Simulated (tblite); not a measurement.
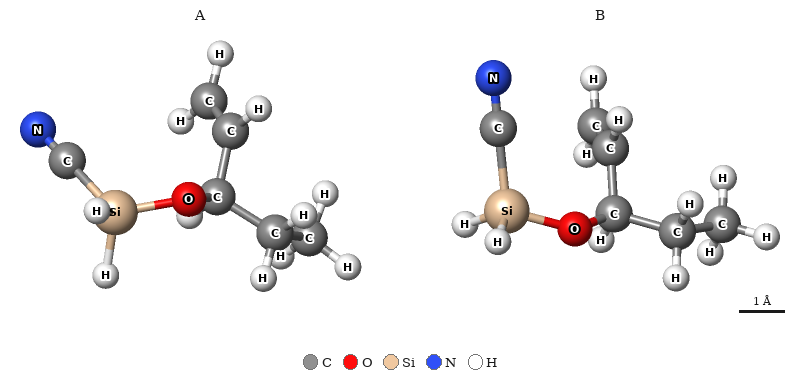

Two geometries of C6H11NOSi, drawn at one scale. One is the start of a relaxation, the other its converged end. Style: ball-and-stick. Shown at a tilt.

These are results of tblite, GFN2-xTB geometry optimisation, gas phase, not measurements. 

> Which one is relaxed?

Structure B is the relaxed one. The N atom moves most after the best rigid fit: 2.53 Å. Largest moves by element: N 2.53 Å, H 1.70 Å, C 1.46 Å, O 0.88 Å, Si 0.30 Å. Some distances before and after: O–Si 1.676 → 1.610 Å, H–Si 1.496 → 1.465 Å, H–Si 1.478 → 1.453 Å, C–C 1.522 → 1.499 Å. Among the angles between lasting bonds that change: C–O–Si 119.0° → 132.4°, H–Si–H 106.2° → 117.4°, O–Si–H 107.9° → 100.5°. Among other motions, groups turn about C–O by about 60°. Over 214 geometry steps the energy falls by 29.6 kJ/mol.

The GFN2-xTB geometry optimisation behind this (20 atoms in its input) took 3 s of wall time on one thread of Arm Neoverse N1, with a peak memory of 0.18 GiB. The host was shared with other jobs, which can slow a run.
